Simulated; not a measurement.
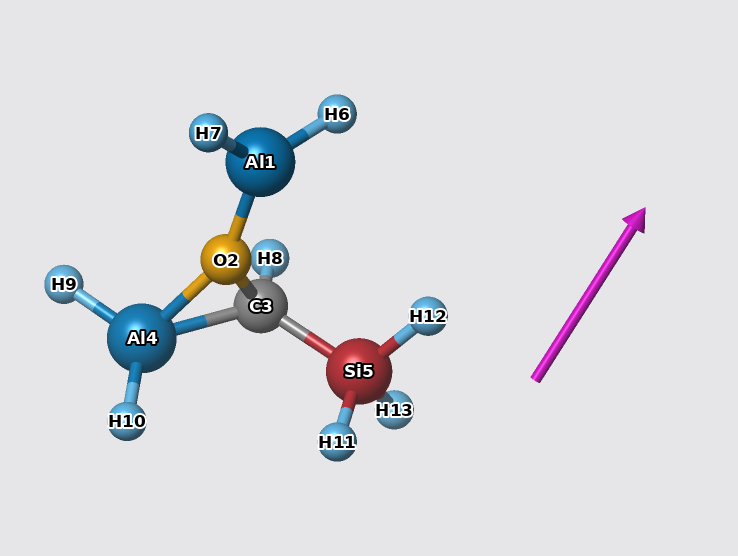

The arrow beside the molecule shows the direction of the dipole moment, from the negative to the positive end (its length means nothing). The computed structure is the end point of a PBE0-D4/def2-TZVP optimisation. No frequency run is at hand to confirm it as a minimum. Properties computed with RKS B3LYP-D4/def2-TZVPP.

Estimate the dipole moment.

Answer. 2.48 D; it points from the side of H10 to the side of H6 (the outermost atoms at the two ends).

Timing: a run of the B3LYP-D4/def2-TZVPP single point behind this (13 atoms in its input) took 6.5 s of wall time on 4 threads of Arm Neoverse V2. The host was shared, so the time is rough. The program was a development build.
